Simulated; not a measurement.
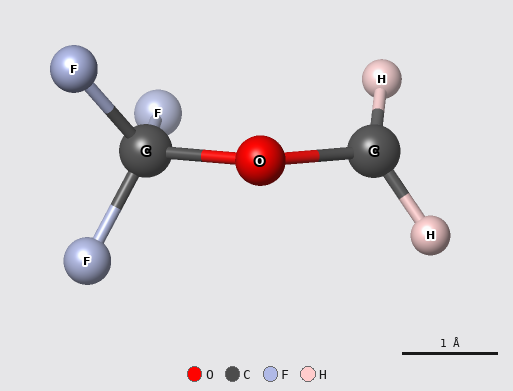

Starting structure of C₂H₂F₃O (multiplicity 2). A ball-and-stick model, seen at a tilt.

The run was meant to prepare an end point of a later path (reaction) calculation, from a guessed geometry; whether the relaxed structure still is that end point isn't judged here.

Level of theory: UHF/6-31G*.

Input
```yaml
crystal:
  periodic: [false, false, false]
  atoms:
    - { symbol: O, position_ang: [0.311614, 0.722164, -0.012438] }
    - { symbol: C, position_ang: [-0.785472, 0.869201, 0.803362] }
    - { symbol: C, position_ang: [0.654625, -0.494739, -0.545751] }
    - { symbol: F, position_ang: [-0.041462, -1.483745, -0.033129] }
    - { symbol: F, position_ang: [0.464446, -0.491627, -1.844536] }
    - { symbol: F, position_ang: [1.925617, -0.722203, -0.322653] }
    - { symbol: H, position_ang: [-1.567293, 1.485597, 0.410203] }
    - { symbol: H, position_ang: [-0.962076, 0.115352, 1.544941] }
magnetization:
  spin_polarized: true
  initial_magnetization: 1
basis:
  gaussian: { orbitals: "6-31G*" }
hamiltonian:
  xc: hf
relax:
  f_tol: 0.03
  max_steps: 50
```

Command:
```bash
dft run input.yaml --threads 2 --pin off --max-ram 3072MiB --backend cpu --events-out ev --progress --plain --runs-dir out
```

Question: Predict the outcome.

Answer: The energy falls by 0.207 eV in 16 accepted moves (18 points after the start). The largest force component goes from 1.2 to 0.0074 eV/Å. The line search rejected the trial steps at points 5, 13 of the run, counted from 0. The largest move after the best rigid fit is that of H8, 1.66 Å. Largest moves by element: H 1.66 Å, F 0.70 Å, O 0.32 Å, C 0.21 Å. Near-neighbour distances that change, for instance: O1–C3 1.372 → 1.333 Å, C3–F6 1.310 → 1.305 Å. Among the angles between lasting bonds that change: O1–C2–H7 115.2° → 111.4°, C2–O1–C3 121.7° → 117.9°. Among other motions, groups turn about O1–C2 by about 75°, O1–C3 by about 50°. The run took 25 s on 2 threads of Arm Neoverse V1 (shared host), peak memory 0.21 GiB.

The structure at the end:

```xyz
8

O     0.3943    0.5862    0.2613
C    -0.9034    0.7277    0.6955
C     0.7159   -0.5335   -0.3875
F     0.5285   -1.6070    0.3513
F     0.0007   -0.6893   -1.4859
F     1.9763   -0.4698   -0.7199
H    -1.0388    1.6454    1.2285
H    -1.6735    0.3404    0.0566
```

After the run, drawn alike:

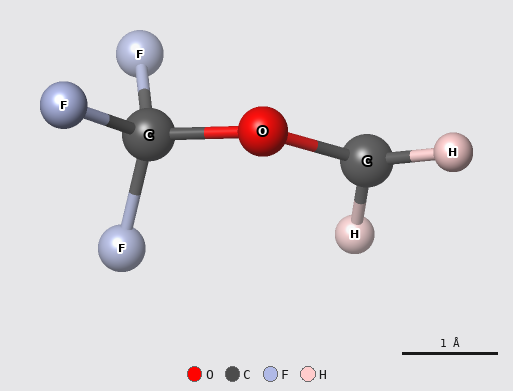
